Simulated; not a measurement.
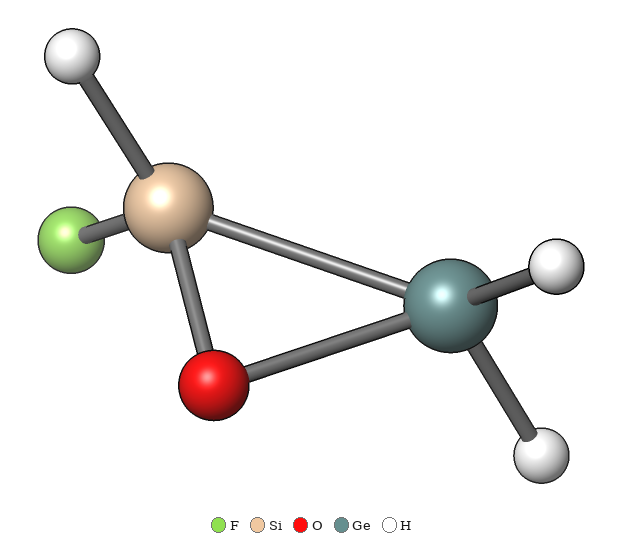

Starting geometry of the run.

Input file:

```yaml
crystal:
  periodic: [false, false, false]
  atoms:
    - {symbol: F, position_ang: [-2.139974, 0.934635, 0.294500]}
    - {symbol: Si, position_ang: [-0.650662, 0.837743, -0.247278]}
    - {symbol: O, position_ang: [0.523095, 0.648831, 0.859626]}
    - {symbol: Ge, position_ang: [0.584683, -1.037456, -0.042519]}
    - {symbol: H, position_ang: [-0.511123, 1.910585, -1.252565]}
    - {symbol: H, position_ang: [1.989007, -1.223980, -0.635752]}
    - {symbol: H, position_ang: [0.266274, -2.138358, 0.978289]}
basis:
  gaussian: {orbitals: def2-SVP}
hamiltonian: {xc: {name: revPBE}, dispersion: d3bjatm}
md: {timestep: 0.5 fs, n_steps: 20, ensemble: nve, temperature: 700, initial_velocities: maxwell_boltzmann, seed: 810}
```

It was started with:

```sh
dft run in.yaml --threads 2 --pin off --events-out ev --progress --plain --max-ram 4352MiB
```

Output (its end):

```
mean field -69188.92361952 eV, -2542.6460450805 hartree, gradient 2.5e-5 eV, S^2 0.000000; 1 other end points of the search recorded, 0 dependent functions left out
the calculation of the forces begins
reference -69188.92366053 eV, -2542.6460465877 hartree; 33, 33 occupied and 60, 60 virtual orbitals, 1012 factors
md step    20: t =    10.00 fs  T =   415.7 K  F+E_penalty+E_count = -69189.23639183 eV  E_kin = 0.268652 eV  conserved = -69188.96773987 eV  (28 SCF iters)
Total energy: -69189.23643284 eV, -2542.6575407582 hartree
Atom 0 at    -2.116593     0.935432     0.329579 Å, force    -1.414865     0.283392     0.272610 eV/Å
Atom 1 at    -0.661441     0.831640    -0.320499 Å, force     1.650160    -0.625627     1.234456 eV/Å
Atom 2 at     0.542133     0.572114     0.908552 Å, force    -0.975294     1.434948    -0.341363 eV/Å
Atom 3 at     0.573624    -1.021197    -0.032190 Å, force     1.256837    -1.214997    -0.594862 eV/Å
Atom 4 at    -0.434161     1.893345    -1.297233 Å, force    -0.043762     0.513280    -0.393254 eV/Å
Atom 5 at     1.996837    -0.917551    -0.707870 Å, force    -0.235127    -0.405603    -0.055525 eV/Å
Atom 6 at     0.535791    -2.226409     0.953209 Å, force    -0.237949     0.014608    -0.122062 eV/Å
Dipole moment:    -0.047924    -0.133316    -0.384595 e Å
```

The run converged.

Run time: the calculation behind this (7 atoms in its input) took 31 s (wall time) on 2 threads of Arm Neoverse V1. The host was shared, so the time is rough. The program was a development build.
